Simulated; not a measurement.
Np³⁷⁺ (Z = 93, 56 electrons) in the configuration [Kr] 4d10 4f10 (high spin). Method: scalar-relativistic Kohn-Sham, SCAN, spin-polarised, spherical densities, finite nucleus; computed with the in-house radial solver.

```
Z 93
configuration [Kr] 4d10 4f10 5s0 5p0
relativity scalar-relativistic
functional scan,scan
spin polarised
nucleus finite rms 5.7436 fm
c 137.035999084
```

Wanted: the radial spin density.

The curve integrates to 4 unpaired electrons, held by 4f (+4). Its largest value, 14.4 electrons/bohr, lies near r = 0.27 bohr. Regions of the opposite sign are negligible.

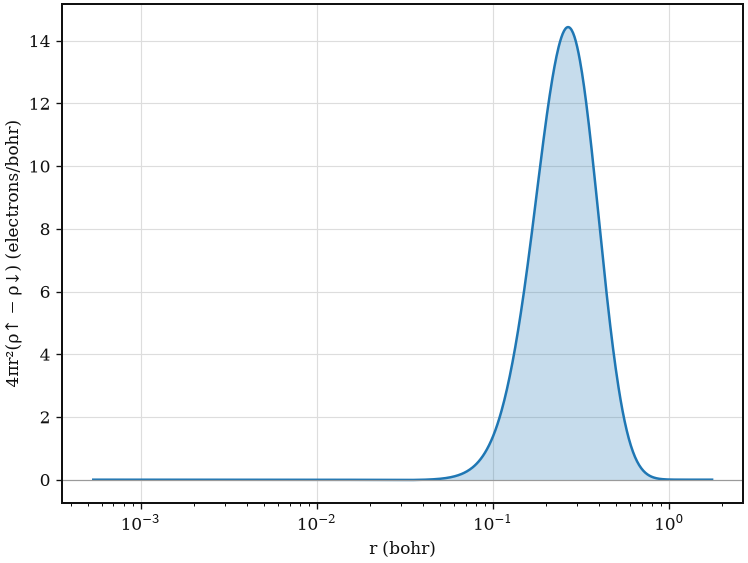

Timing: the run behind this needed 0.21 s on one thread (processor not recorded).
